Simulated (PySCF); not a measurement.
# C$_{5}$H$_{3}$N$_{3}$: what the fields show

The calculation's input:

```
{"job": {"kind": "uv", "xc": "CAM-B3LYP", "basis": "def2-SVPD", "nstates": 8, "ntriplets": 3}, "charge": 0, "multiplicity": 1}
C      1.734423     2.288695    -0.435772
C      0.999434     1.349049    -0.295471
C      0.153966     0.235752    -0.087539
C      0.214230    -0.516132     1.104310
N     -0.576674    -1.549851     1.286032
N     -1.427543    -1.884727     0.353752
C     -1.467537    -1.168905    -0.752143
N     -0.715884    -0.113487    -1.030572
H      2.373001     3.111458    -0.566368
H      0.900776    -0.277820     1.902934
H     -2.182767    -1.471360    -1.505127
```

Command:

```sh
OMP_NUM_THREADS=1 python probes_run.py task.json out
```

Geometry: GFN2-xTB.

These are results of CAM-B3LYP/def2-SVPD, SCF density, gas phase (PySCF 2.14.0), not measurements.

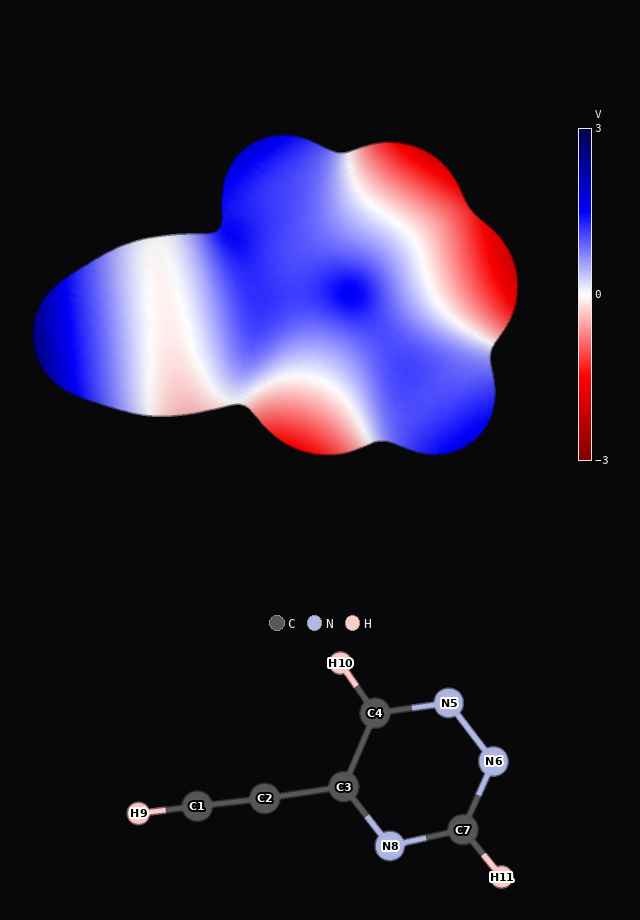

Figure 1. The molecular electrostatic potential painted on the density surface at 0.004 e/bohr³, seen at a tilt; the colour scale runs from red (negative) to blue (positive). The bare structure is drawn below in the same view.

> Which sites attract a positive test charge, and which a negative one?

A positive charge is drawn to the negative regions and a negative charge to the positive ones. The most negative region (about −1.9 V) lies over N6, the most positive (about +2.6 V) over H9. N6 is a likely acceptor of a hydrogen bond.

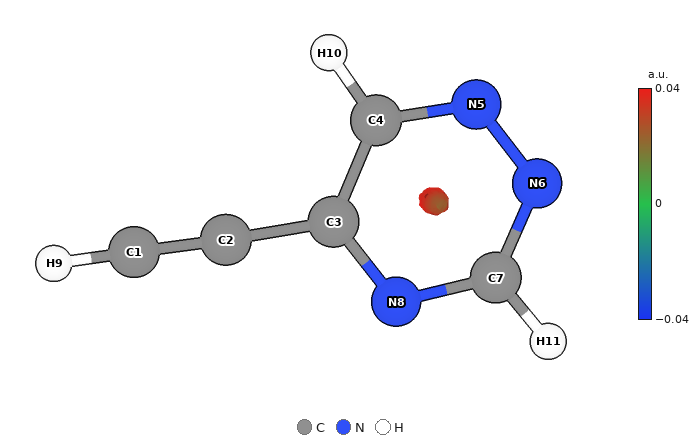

Figure 2. Non-covalent interaction (NCI) plot: the surface where the reduced density gradient is 0.5, for densities under 0.05 a.u., coloured by sign(λ₂)ρ; seen at a tilt.

> Identify the weak interactions.

Inside the ring or cage of C3, C4, N5, N6, C7 and N8: steric crowding (red).

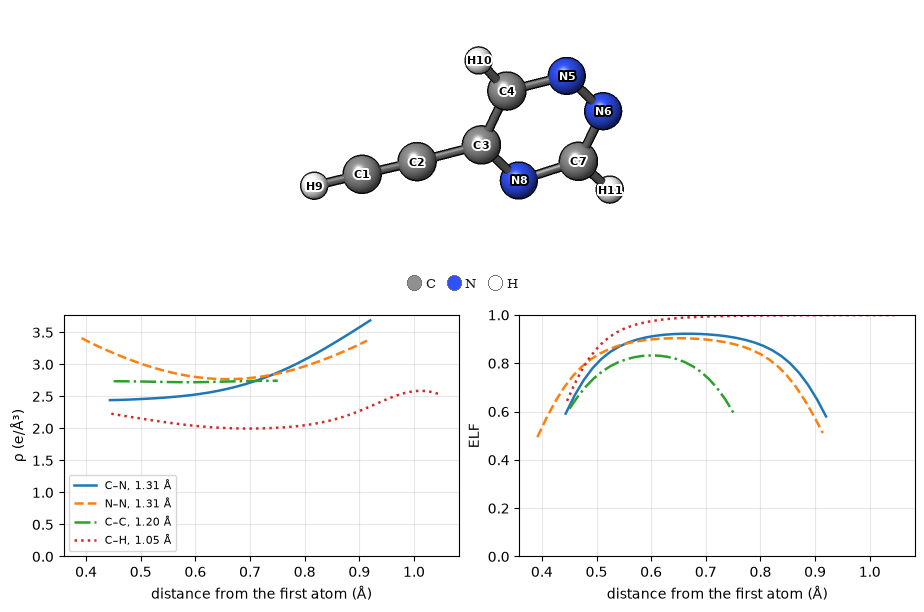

Figure 3. Total electron density and ELF along straight lines between neighbouring atoms. The curves leave out the atomic cores. The structure is drawn too.

> What can be read from the curves?

C–N (1.31 Å): the density is about 2.6 e/Å³ at the midpoint; the ELF peaks at about 0.90 between the atoms; a covalent bond.
N–N (1.31 Å): the density is about 2.8 e/Å³ at the midpoint; the ELF peaks at about 0.90 between the atoms; a covalent bond.
C–C (1.20 Å): ρ is about 2.7 e/Å³ halfway; the ELF peaks at about 0.85 between the atoms; a multiple bond.
C–H (1.05 Å): ρ is about 2.1 e/Å³ halfway; the ELF climbs to about 1 towards the hydrogen, as it does in any bond to H: a covalent bond by its length.

The TDDFT CAM-B3LYP/def2-SVPD run behind this (11 atoms in its input) took 38 s (wall time) on one thread of Intel Xeon Platinum 8488C, with a peak memory of 0.79 GiB. The host was shared with other jobs, which can slow a run.
